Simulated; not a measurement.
# Simulated STM of Rh(100)-p(2x2)-Gd, top site

Aim: Tersoff-Hamann images and vacuum spectra of Rh(100)-p(2x2)-Gd, top site.

Program: an electronic-structure code. Level of theory: plane-wave DFT, PBE, built-in PAW, in the first sound run; inputs show where later runs differ. Results are calculated unless marked as measured.

### 1. The starting structure

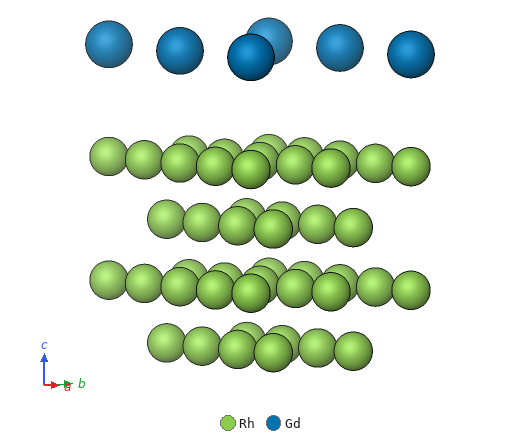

The starting structure, seen from the side, with the c axis up (rhodium green, gadolinium blue). 2×1×1 cells are drawn. Some periodic images of atoms are drawn too.

The cell holds 17 atoms: 16 Rh and 1 Gd. Cell: a = 5.374 Å, b = 5.374 Å, c = 26.147 Å, α = 90.0°, β = 90.0°, γ = 90.0°. Vacuum lies along c.

### 2. Relaxation

The structure is relaxed first, because levels and dipoles at a surface follow the positions of the outer atoms.

Contents of input.yaml:

```yaml
crystal:
  lattice:
    - [5.374011537, 0.0, 0.0]
    - [0.0, 5.374011537, 0.0]
    - [0.0, 0.0, 26.1469371912]
  atoms:
    - { symbol: Rh, position: [0.25, 0.25, 0.3250858767] }
    - { symbol: Rh, position: [0.25, 0.75, 0.3250858767] }
    - { symbol: Rh, position: [0.75, 0.25, 0.3250858767] }
    - { symbol: Rh, position: [0.75, 0.75, 0.3250858767] }
    - { symbol: Rh, position: [0.0, 0.0, 0.3977521315] }
    - { symbol: Rh, position: [0.0, 0.5, 0.3977521315] }
    - { symbol: Rh, position: [0.5, 0.0, 0.3977521315] }
    - { symbol: Rh, position: [0.5, 0.5, 0.3977521315] }
    - { symbol: Rh, position: [0.25, 0.25, 0.4704183863] }
    - { symbol: Rh, position: [0.25, 0.75, 0.4704183863] }
    - { symbol: Rh, position: [0.75, 0.25, 0.4704183863] }
    - { symbol: Rh, position: [0.75, 0.75, 0.4704183863] }
    - { symbol: Rh, position: [0.0, 0.0, 0.5430846411] }
    - { symbol: Rh, position: [0.0, 0.5, 0.5430846411] }
    - { symbol: Rh, position: [0.5, 0.0, 0.5430846411] }
    - { symbol: Rh, position: [0.5, 0.5, 0.5430846411] }
    - { symbol: Gd, position: [0.0, 0.0, 0.6749141233], spin: 7.0 }
magnetization:
  spin_polarized: true
kpoints:
  mp_grid: { grid: [5, 5, 1] }
hamiltonian:
  xc: pbe
scf:
  occupations: { method: fermi_dirac, width: 0.1 }
  convergence: { dr2_threshold: 1.0e-08 }
efield:
  axis: 3
  dipole_correction: true
  ramp_position: 0.97
  ramp_width: 0.06
relax:
  f_tol: 0.015
  max_steps: 90
  constraints: [{ sites: [0, 1, 2, 3, 4, 5, 6, 7] }]
output:
  write_potential: true
  write_density: true
  volumetric_format: npy
```

Run with:

```
$ dft run input.yaml --threads 4 --pin off --max-ram 12288MiB --backend cpu --events-out ev --progress --plain --runs-dir out
```

Numbers of over 12 decimals in the logs are rounded to 6 here.

The log of the run:

```text
Engine: dft, aarch64-unknown-linux-gnu
Pseudopotentials: kind: paw
Pseudopotential: Rh, paw, valence charge 17, recommended cutoff 420 eV (normal), Rh.paw
Pseudopotential: Gd, paw, valence charge 18, recommended cutoff 420 eV (normal), Gd.paw
Functional definition: PBE
  parameter kappa = 0.804
  parameter beta = 0.066725
  exchange = pbe_x(kappa = kappa, mu = beta*pi^2/3)
  correlation = pbe_c(beta = beta)
Crystal: 17 atoms, lattice volume = 755.124 Å³
Basis set: ecut = 420 eV, 14703 PW (Γ), exchange–correlation on 72×72×360 points (8 copies of the dense FFT grid, shifted against one another)
Bands: 179, of which v1, the nominal top of the filled ones, is band 145 counted from 1 (144 counted from 0)
Symmetry: 8 space group operations
k-points: 6 of 25
Non-local potential: Rh, projectors of the file, l = 0: 3, l = 1: 2, l = 2: 2, l = 3: 1
Non-local potential: Gd, projectors of the file, l = 0: 3, l = 1: 2, l = 2: 2, l = 3: 3
PAW form: soft (Blöchl's): semilocal exchange-correlation on the pseudo side does not see the compensation charge
PAW one-centre angular grid: Rh, 590 points (default); XC on 64 Gauss nodes
PAW one-centre angular grid: Gd, 590 points (default); XC on 64 Gauss nodes
Initial density: superposition of atomic densities (neutral atoms: chi_scale 0, normalization atom)
Starting moments: Σ|m| = 7 μB on 1 of 17 sites
Initial wavefunctions: pseudopotential atomic-orbital guess
Functional: x = pbe(κ = 0.804, μ = 0.219515), c = pbe(β = 0.066725)
SCF iter   1: F=—  HF=-111779.576694 eV  |F-HF|=—  |Δ(HF+E_count)|=         —  Δρ=2.60e-2 (↑2.57e-2 ↓2.60e-2)  dr2=6.83e1  dr2_m=1.44e-1  M=6.827 μB ∫|m|=6.859 μB  β_m=1.00  ethr=3.10e-3  p=0.000 e·Å  D=1.71e-7 V/Å  ΔV_dip=-0.00 eV  dr2_dipole=1.92e1  V_vac-E_F(+/−)=5.75/5.75 eV  ⟨swp⟩=7.6  Hψ=8862  notcnv=0  defer=18
Mixer restart at iter 1: flushing history
efield: sawtooth ramp at fractional position 0.9700 (set: `efield.ramp_position`, or a place that a band, a saddle search or an elastic batch's reference lends), width 0.0600; the density the first Hamiltonian is built on has a dipole p = 0.000 e·Å; the dipole correction subtracts the counter field D = 1.71e-7 V/Å, which shifts the + side's vacuum level by -0.00 eV against the − side's; the planar-averaged density in the ramp window peaks in size at 2.9e-6 e/Å³
preconditioner: auto → LDOS  [metal: Δε(μ)=0.030 eV  Ē_g=5.892 eV  σ=0.100 eV  W_gap=0.08  n_scr=138 (ndim 8)  ℏωp=17.1 eV  f_vac=0.573  D(μ)=27.11/eV (n_scr^D=200)]
spin=Collinear: LDOS preconditioning applied to the charge; magnetization (m = ρ↑ − ρ↓) channel mixes plain (no charge-response kernel on spin).
SCF iter   2: F=—  HF=-111770.186090 eV  |F-HF|=—  |Δ(HF+E_count)|=    9.39e0  Δρ=1.29e-2 (↑1.29e-2 ↓1.13e-2)  dr2=7.97e0  dr2_m=6.75e-2  M=6.802 μB ∫|m|=6.856 μB  β_m=0.36  ethr=3.10e-3  p=0.445 e·Å  D=1.07e-1 V/Å  ΔV_dip=-2.79 eV  dr2_dipole=1.30e0  V_vac-E_F(+/−)=2.76/5.55 eV  ⟨swp⟩=4.0  Hψ=4195  notcnv=0  defer=70
density mixer auto → msr1: a metal under ldos (density of states about μ 3.07 of a free-electron gas's, 138 screened modes)
SCF iter   3: F=—  HF=-111769.283173 eV  |F-HF|=—  |Δ(HF+E_count)|=   9.03e-1  Δρ=8.05e-3 (↑8.05e-3 ↓6.62e-3)  dr2=7.01e0  dr2_m=1.55e-1  M=6.790 μB ∫|m|=6.919 μB  β_m=0.55  ethr=2.75e-3  p=0.588 e·Å  D=1.41e-1 V/Å  ΔV_dip=-3.68 eV  dr2_dipole=4.79e0  V_vac-E_F(+/−)=1.73/5.42 eV  ⟨swp⟩=3.2  Hψ=3626  notcnv=0  defer=47
SCF iter   4: F=—  HF=-111769.117537 eV  |F-HF|=—  |Δ(HF+E_count)|=   1.66e-1  Δρ=3.92e-3 (↑3.88e-3 ↓3.92e-3)  dr2=6.88e-1  dr2_m=2.39e-2  M=6.757 μB ∫|m|=6.883 μB  β_m=0.55  ethr=2.42e-3  p=0.462 e·Å  D=1.11e-1 V/Å  ΔV_dip=-2.89 eV  dr2_dipole=3.01e-1  V_vac-E_F(+/−)=2.37/5.27 eV  ⟨swp⟩=2.6  Hψ=2506  notcnv=0  defer=46
SCF iter   5: F=—  HF=-111769.074142 eV  |F-HF|=—  |Δ(HF+E_count)|=   4.34e-2  Δρ=1.62e-3 (↑1.62e-3 ↓1.29e-3)  dr2=1.55e-1  dr2_m=2.07e-3  M=6.792 μB ∫|m|=6.931 μB  β_m=0.59  ethr=2.37e-4  p=0.367 e·Å  D=8.81e-2 V/Å  ΔV_dip=-2.30 eV  dr2_dipole=3.45e-2  V_vac-E_F(+/−)=2.89/5.19 eV  ⟨swp⟩=2.7  Hψ=3492  notcnv=0  defer=45
SCF iter   6: F=—  HF=-111769.086758 eV  |F-HF|=—  |Δ(HF+E_count)|=   1.26e-2  Δρ=5.83e-4 (↑5.83e-4 ↓5.78e-4)  dr2=9.90e-2  dr2_m=3.41e-4  M=6.800 μB ∫|m|=6.968 μB  β_m=0.64  ethr=5.35e-5  p=0.327 e·Å  D=7.84e-2 V/Å  ΔV_dip=-2.05 eV  dr2_dipole=5.11e-2  V_vac-E_F(+/−)=3.07/5.12 eV  ⟨swp⟩=2.1  Hψ=3571  notcnv=0  defer=42
SCF iter   7: F=—  HF=-111769.087270 eV  |F-HF|=—  |Δ(HF+E_count)|=   5.12e-4  Δρ=2.64e-4 (↑1.95e-4 ↓2.64e-4)  dr2=2.38e-2  dr2_m=7.83e-5  M=6.810 μB ∫|m|=7.006 μB  β_m=0.80  ethr=3.41e-5  p=0.321 e·Å  D=7.69e-2 V/Å  ΔV_dip=-2.01 eV  dr2_dipole=1.27e-2  V_vac-E_F(+/−)=3.08/5.09 eV  ⟨swp⟩=1.2  Hψ=2258  notcnv=0  defer=43
SCF iter   8: F=—  HF=-111769.087741 eV  |F-HF|=—  |Δ(HF+E_count)|=   4.71e-4  Δρ=1.24e-4 (↑1.24e-4 ↓9.13e-5)  dr2=5.05e-3  dr2_m=2.62e-5  M=6.813 μB ∫|m|=7.044 μB  β_m=0.80  ethr=8.22e-6  p=0.328 e·Å  D=7.87e-2 V/Å  ΔV_dip=-2.06 eV  dr2_dipole=3.06e-3  V_vac-E_F(+/−)=3.01/5.07 eV  ⟨swp⟩=1.9  Hψ=2504  notcnv=0  defer=43
SCF iter   9: F=—  HF=-111769.087773 eV  |F-HF|=—  |Δ(HF+E_count)|=   3.20e-5  Δρ=8.37e-5 (↑8.37e-5 ↓5.74e-5)  dr2=1.67e-3  dr2_m=1.09e-5  M=6.810 μB ∫|m|=7.055 μB  β_m=0.70  ethr=1.74e-6  p=0.330 e·Å  D=7.90e-2 V/Å  ΔV_dip=-2.06 eV  dr2_dipole=9.15e-4  V_vac-E_F(+/−)=3.00/5.07 eV  ⟨swp⟩=1.4  Hψ=2233  notcnv=0  defer=43
SCF iter  10: F=—  HF=-111769.087727 eV  |F-HF|=—  |Δ(HF+E_count)|=   4.57e-5  Δρ=3.90e-5 (↑3.12e-5 ↓3.90e-5)  dr2=9.51e-5  dr2_m=4.97e-6  M=6.808 μB ∫|m|=7.062 μB  β_m=0.85  ethr=5.76e-7  p=0.328 e·Å  D=7.87e-2 V/Å  ΔV_dip=-2.06 eV  dr2_dipole=4.87e-5  V_vac-E_F(+/−)=3.01/5.07 eV  ⟨swp⟩=1.6  Hψ=2333  notcnv=0  defer=43
SCF iter  11: F=—  HF=-111769.087738 eV  |F-HF|=—  |Δ(HF+E_count)|=   1.11e-5  Δρ=3.51e-5 (↑3.45e-5 ↓3.51e-5)  dr2=1.62e-4  dr2_m=2.84e-6  M=6.804 μB ∫|m|=7.071 μB  β_m=0.85  ethr=3.28e-8  p=0.326 e·Å  D=7.82e-2 V/Å  ΔV_dip=-2.04 eV  dr2_dipole=6.92e-5  V_vac-E_F(+/−)=3.02/5.07 eV  ⟨swp⟩=2.9  Hψ=4153  notcnv=0  defer=43
SCF iter  12: F=—  HF=-111769.087735 eV  |F-HF|=—  |Δ(HF+E_count)|=   3.17e-6  Δρ=1.68e-5 (↑1.68e-5 ↓1.48e-5)  dr2=3.16e-6  dr2_m=1.00e-6  M=6.801 μB ∫|m|=7.075 μB  β_m=0.93  ethr=3.28e-8  p=0.326 e·Å  D=7.82e-2 V/Å  ΔV_dip=-2.05 eV  dr2_dipole=1.62e-7  V_vac-E_F(+/−)=3.02/5.07 eV  ⟨swp⟩=1.9  Hψ=2352  notcnv=0  defer=43
[...]
SCF iter   5: F=—  HF=-111771.816796 eV  |F-HF|=—  |Δ(HF+E_count)|=   1.89e-5  Δρ=1.87e-5 (↑1.87e-5 ↓1.85e-5)  dr2=1.04e-5  dr2_m=9.91e-7  M=6.948 μB ∫|m|=7.401 μB  β_m=0.72  ethr=1.39e-8  p=0.419 e·Å  D=1.00e-1 V/Å  ΔV_dip=-2.63 eV  dr2_dipole=6.85e-7  V_vac-E_F(+/−)=2.47/5.09 eV  ⟨swp⟩=2.8  Hψ=3645  notcnv=0  defer=66
SCF iter   6: F=—  HF=-111771.816807 eV  |F-HF|=—  |Δ(HF+E_count)|=   1.08e-5  Δρ=8.49e-6 (↑8.49e-6 ↓8.24e-6)  dr2=1.18e-6  dr2_m=3.18e-7  M=6.947 μB ∫|m|=7.402 μB  β_m=0.77  ethr=3.57e-9  p=0.419 e·Å  D=1.00e-1 V/Å  ΔV_dip=-2.63 eV  dr2_dipole=6.37e-9  V_vac-E_F(+/−)=2.47/5.09 eV  ⟨swp⟩=2.0  Hψ=3176  notcnv=0  defer=66
SCF iter   7: F=—  HF=-111771.816807 eV  |F-HF|=—  |Δ(HF+E_count)|=   6.44e-8  Δρ=3.86e-6 (↑3.42e-6 ↓3.86e-6)  dr2=3.84e-7  dr2_m=2.61e-8  M=6.947 μB ∫|m|=7.402 μB  β_m=0.69  ethr=4.08e-10  p=0.419 e·Å  D=1.00e-1 V/Å  ΔV_dip=-2.63 eV  dr2_dipole=4.83e-9  V_vac-E_F(+/−)=2.46/5.09 eV  ⟨swp⟩=3.2  Hψ=4854  notcnv=0  defer=66
SCF iter   8: F=—  HF=-111771.816807 eV  |F-HF|=—  |Δ(HF+E_count)|=   2.94e-7  Δρ=1.82e-6 (↑1.82e-6 ↓1.79e-6)  dr2=7.51e-8  dr2_m=1.18e-8  M=6.947 μB ∫|m|=7.403 μB  β_m=0.65  ethr=1.33e-10  p=0.419 e·Å  D=1.00e-1 V/Å  ΔV_dip=-2.63 eV  dr2_dipole=1.88e-10  V_vac-E_F(+/−)=2.46/5.09 eV  ⟨swp⟩=2.1  Hψ=3774  notcnv=0  defer=66
SCF iter   9: F=—  HF=-111771.816807 eV  |F-HF|=—  |Δ(HF+E_count)|=   1.58e-7  Δρ=1.16e-6 (↑1.16e-6 ↓9.58e-7)  dr2=7.28e-9  dr2_m=6.51e-9  M=6.947 μB ∫|m|=7.403 μB  β_m=0.72  ethr=2.59e-11  p=0.419 e·Å  D=1.00e-1 V/Å  ΔV_dip=-2.63 eV  dr2_dipole=6.97e-12  V_vac-E_F(+/−)=2.46/5.09 eV  ⟨swp⟩=2.2  Hψ=3379  notcnv=0  defer=66
SCF iter  10: F=-111771.816807 eV  HF=-111771.816807 eV  |F-HF|=1.60e-9  |Δ(HF+E_count)|=   3.56e-8  Δρ=8.14e-7 (↑7.02e-7 ↓8.14e-7)  dr2=4.21e-9  dr2_m=3.40e-9  M=6.947 μB ∫|m|=7.403 μB  ethr=2.51e-12  p=0.419 e·Å  D=1.00e-1 V/Å  ΔV_dip=-2.63 eV  dr2_dipole=9.72e-12  V_vac-E_F(+/−)=2.46/5.09 eV  ⟨swp⟩=6.3  Hψ=14687  notcnv=0
SCF 9 converged in 10 iterations: F = -111771.816807 eV  dr2 = 4.21e-9
relax step   9: F+E_penalty+E_count = -111771.81680723 eV  Δ(F+E_penalty+E_count) = -3.771e-3 eV  max|allowed force component| = 1.065e-2 eV/Å  Δτ_max = 0.0198 Å  (10 SCF iters, accepted)
NSCF: frozen V_eff on 6 k-points
the band table was solved once a step of the walk had ended and its energy, with any forces and stress, was formed, with the checks that follow a solve (9009 applications of the Hamiltonian). They found nothing against the state; the energy, forces and stress were not computed again (output.eigenvalues in the input reference)
WARN: The output density's exchange-correlation potential varies sharply where the density is thin. Do not read a vacuum level from v_tot or v_xc, or from such a field of the output density. On a cell that repeats whose density bears no net charge and no dipole along the vacuum's axis use v_es (v_loc + v_h of the components); under efield.dipole_correction with no amplitude use v_es + v_field, which holds any externa [...]
SCF converged after 10 iterations
Magnetization: 6.9468 μB (148.4734 up, 141.5266 down)
Absolute magnetization: 7.4012 μB (∫|ρ↑−ρ↓|, with the PAW one-centre terms)
Spin contamination: 1.3055 ħ² per cell (⟨S²⟩ above its minimum at these occupations)
Per-site moments (μB) at R_I (Å): [(0.00481681, 1.108390), (0.00481681, 1.108390), (0.00481681, 1.108390), (0.00481681, 1.108390), (-0.0003779, 1.108390), (0.00769432, 1.108390), (0.00769432, 1.108390), (0.0098104, 1.108390), (-0.020143, 1.075577), (-0.020143, 1.075577), (-0.020143, 1.075577), (-0.020143, 1.075577), (-0.030801, 0.950591), (-0.044917, 1.108412), (-0.044917, 1.108412), (-0.00447921, 1.108412), (6.700384, 0.950591)]
Free energy (F): -111771.816807 eV
Harris-Foulkes:  -111771.816807 eV  (|F-HF|=1.60e-9)
Internal energy: -111770.915737 eV  (E = F + TS)
E sigma→0 (E₀):  -111771.366272 eV
Entropy (-TS):   -0.901070 eV (-53.004 meV/atom)
Fermi energy:    4.598515 eV
Dipole field:    D = 0.100477 V/Å  (p = 0.419299 e·Å, saw-weighted, corrected)
Work function:   Φ+ = 2.4649 eV   Φ− = 5.0921 eV
Levels:          The Fermi level and band energies are counted from a zero that moves with the ramp; work functions are not
--- Per-component energies (eV) ---
  E_band       = -6272.744587
  E_kinetic    = 9557.643682
  E_local      = -560120.908984  (includes V_loc(G=0)·N_el)
  E_nonlocal   = 5988.435120
  E_hartree    = 273703.124889
  E_xc         = -3767.330263
  E_vxc        = -4687.636022  (∫ρ·V_xc dr)
  E_paw        = -63850.744737  (= ΣΔE_a)
  E_vpaw       = -4457.103993  (= ΣTr[D̂ρ^β])
  E_aug_tail   = 0.013832  (compensation charges beyond the density's cutoff)
  E_efield     = 0.021065  (sawtooth field / dipole correction)
  E_vefield    = 40.554956  (∫n·V_field dr)
  E_ewald      = 226718.829660
  E_smearing   = -0.901070  (= −TS)
  E_closure    = -0.000000  (closes the sum)
  Σ components = -111771.816807   (vs F -111771.816807, Δ=0.00e0)
--- Forces (eV/Å), atoms counted from 1 ---
  atom   1  Rh    -0.00728386    -0.00728386     0.28902768
  atom   2  Rh    -0.00728386     0.00728386     0.28902768
  atom   3  Rh     0.00728386    -0.00728386     0.28902768
  atom   4  Rh     0.00728386     0.00728386     0.28902768
  atom   5  Rh     0.00000000     0.00000000    -0.09286938
  atom   6  Rh     0.00000000     0.00000000    -0.22849821
  atom   7  Rh     0.00000000     0.00000000    -0.22849821
  atom   8  Rh    -0.00000000     0.00000000    -0.61101045
  atom   9  Rh     0.00037404     0.00037404    -0.00839385
  atom  10  Rh     0.00037404    -0.00037404    -0.00839385
  atom  11  Rh    -0.00037404     0.00037404    -0.00839385
  atom  12  Rh    -0.00037404    -0.00037404    -0.00839385
  atom  13  Rh     0.00000000     0.00000000     0.00596871
  atom  14  Rh     0.00000000     0.00000000     0.00941400
  atom  15  Rh    -0.00000000     0.00000000     0.00941400
  atom  16  Rh     0.00000000     0.00000000     0.01064681
  atom  17  Gd     0.00000000     0.00000000     0.00292722
  max |Σ_I F_I| component: 2.98e-5 eV/Å
--- Band table (eV; the first three rows and the last of 12) ---
  k-point 0 ↑: bands = [... 141 lower, 4.4810, 4.4810, 4.5454, 4.5454, 4.7274, 4.8832, 4.9734, 4.9734, ... 30 higher]
  k-point 1 ↑: bands = [... 141 lower, 4.3980, 4.5420, 4.5945, 4.6218, 4.7191, 4.7556, 4.7988, 4.8195, ... 30 higher]
  k-point 2 ↑: bands = [... 141 lower, 3.9094, 4.1356, 4.3024, 4.3750, 4.4372, 4.5058, 4.5662, 4.5862, ... 30 higher]
  k-point 5 ↓: bands = [... 141 lower, 4.2131, 4.3060, 4.3257, 4.3765, 4.3784, 4.3875, 4.6995, 4.8402, ... 30 higher]
--- Relaxed structure (9 steps of the walk, 9 accepted, 0 SCFs on fresh bases) ---
  F+E_penalty+E_count = -111771.81680723 eV   max|allowed force component| = 1.065e-2 eV/Å
  atoms:
    - { symbol: Rh, position: [0.25, 0.25, 0.325086] }
    - { symbol: Rh, position: [0.25, 0.75, 0.325086] }
    - { symbol: Rh, position: [0.75, 0.25, 0.325086] }
    - { symbol: Rh, position: [0.75, 0.75, 0.325086] }
    - { symbol: Rh, position: [0.0, 0.0, 0.397752] }
    - { symbol: Rh, position: [0.0, 0.5, 0.397752] }
    - { symbol: Rh, position: [0.5, 0.0, 0.397752] }
    - { symbol: Rh, position: [0.5, 0.5, 0.397752] }
    - { symbol: Rh, position: [0.254987, 0.254987, 0.472049] }
    - { symbol: Rh, position: [0.254987, 0.745013, 0.472049] }
    - { symbol: Rh, position: [0.745013, 0.254987, 0.472049] }
    - { symbol: Rh, position: [0.745013, 0.745013, 0.472049] }
    - { symbol: Rh, position: [0, 0.0, 0.538769] }
    - { symbol: Rh, position: [0, 0.5, 0.546954] }
    - { symbol: Rh, position: [0.5, 0.0, 0.546954] }
    - { symbol: Rh, position: [0.5, 0.5, 0.546306] }
    - { symbol: Gd, position: [0, 0.0, 0.626904] }
```

The job ended after 16 min (4 threads of Arm Neoverse V1, shared host; peak memory 3.1 GiB).

The steps of the relaxation:

| step | energy less that of the first step (eV) | largest force component (eV/Å) |
| --- | --- | --- |
| 1 | 0.0000 | 1.9516 |
| 2 | -0.4883 | 2.2853 |
| 3 | -0.9910 | 2.5693 |
| 4 | -1.6035 | 2.7074 |
| 5 | -2.1184 | 2.4681 |
| 6 | -2.5403 | 1.1533 |
| 7 | -2.6900 | 0.7091 |
| 8 | -2.7253 | 0.2226 |
| 9 | -2.7290 | 0.0106 |

The run keeps the 8 symmetry operations that it works with, so distortions that break them were not tested.

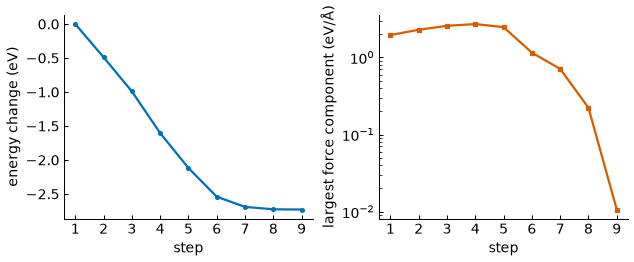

Energy and largest force along the relaxation.

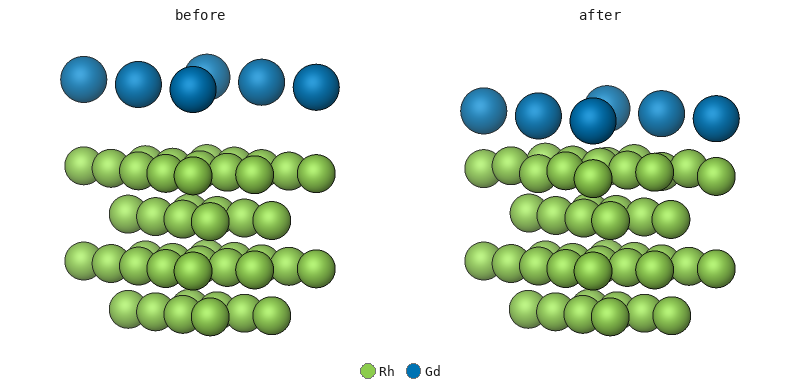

The structure before and after the relaxation, drawn at the same scale.

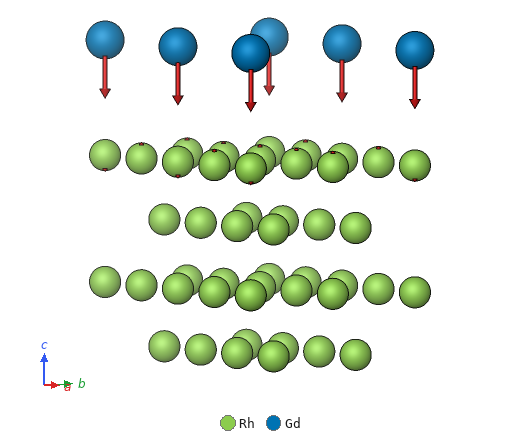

Displacements in the relaxation, scaled; the longest in the cell stands for 1.26 Å. 2×1×1 cells are drawn. Some periodic images of atoms are drawn too.

The atoms that moved most (Å):

```csv
atom,dx,dy,dz,length
Gd17,0.000,0.000,-1.255,1.255
Rh13,0.000,0.000,-0.113,0.113
Rh15,0.000,0.000,0.101,0.101
Rh14,0.000,0.000,0.101,0.101
Rh16,0.000,0.000,0.084,0.084
Rh9,0.027,0.027,0.043,0.057
Rh11,-0.027,0.027,0.043,0.057
Rh10,0.027,-0.027,0.043,0.057
```

This step gave:

```
energy at zero smearing        : -111771.3663 eV
total moment                   : 6.947 μB
work function, upper face      : 2.465 eV
work function, lower face      : 5.092 eV
dipole along the normal        : 0.4193 e·Å
step between the vacuum levels : -2.627 eV
```

Site moment by atom:

```
atom  site moment (μB)
 Rh1              0.00
 Rh2              0.00
 Rh3              0.00
 Rh4              0.00
 Rh5              0.00
 Rh6              0.01
 Rh7              0.01
 Rh8              0.01
 Rh9             -0.02
Rh10             -0.02
Rh11             -0.02
Rh12             -0.02
Rh13             -0.03
Rh14             -0.04
Rh15             -0.04
Rh16              0.00
Gd17              6.70
```

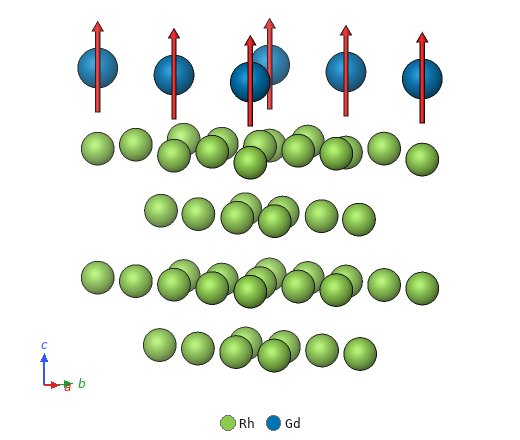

Site moment as arrows, the longest 6.70 μB. Up and down stand for the sign. Arrows give size and sign along the axis of quantisation, drawn up and down the page. 2×1×1 cells are drawn. Some periodic images of atoms are drawn too.

The relaxation took 9 steps and lowered the energy by 2.7 eV; the largest force on the free atoms ends at 0.011 eV/Å.

The work function of the upper face is 2.46 eV.

[end of part 1 of 3]

[Logs are printed without paths, hosts, clocks, repeated set-up lines and the standing remarks that a program may print on its own settings, such as how far it seeks lower states.]

[Hosts, paths, dates, database ids (printed as entryN), source tags and the programs' standing remarks are cut or masked in the printed files.]
